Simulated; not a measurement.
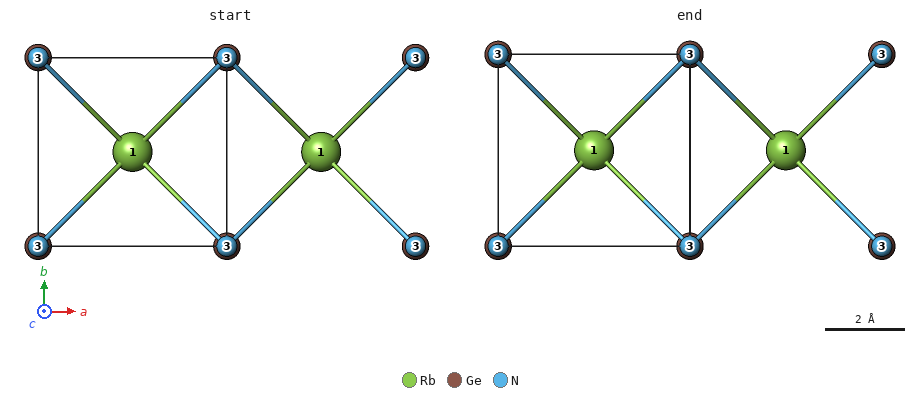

The structure of solid RbGeN (a generated structure, set up in P4/mmm) (coarse preliminary run) before (left) and after (right) a relaxation, at one scale.

A ball-and-stick model of the cell of the calculation, repeated 2 × 1 × 1 with one cell outlined, seen along the c axis.

Level of theory: DFT PBE, scalar-relativistic, plane waves, PAW. Set-up: plane-wave cutoff 420 eV; k-point mesh 4 × 4 × 4; occupations gaussian; smearing width 0.1 eV; no spin polarisation; cell and atoms relaxed; force threshold 0.04 eV/Å; at most 70 steps.

Q: Describe what moved and what it gained.

A: No atom moves by more than 0.005 Å relative to the cell. The volume changes by +4.4 %, with a = b 4.833 → 4.913 Å (+1.7 %), c 3.822 → 3.860 Å (+1.0 %). Among the contacts that change: N–Rb 3.915 → 3.974 Å, Ge–N 1.911 → 1.930 Å. The space group stays P4/mmm (No. 123). After 2 accepted moves (3 points after the start) the energy has fallen by 14.2 meV per cell of the calculation. All forces vanish by symmetry, so only the cell relaxes. Pressure: 1.28 GPa at the start and 0.07 GPa at the end. The SCF was repeated once at an unchanged geometry on a basis and grid sized afresh for the cell, which shifted the energy by 3.0 meV per cell of the calculation at most.

Limits of the set-up: the k-point mesh is coarse for a cell with partly filled bands.

Timing: a run of the PBE cell relaxation behind this (3 atoms in its input) took 17 s on one thread of Arm Neoverse N1. The command was `dft run input.yaml --threads 1 --pin off --max-ram 2048MiB --backend cpu --events-out ev --progress --plain --runs-dir out`. The host was shared, and the program was a development build.
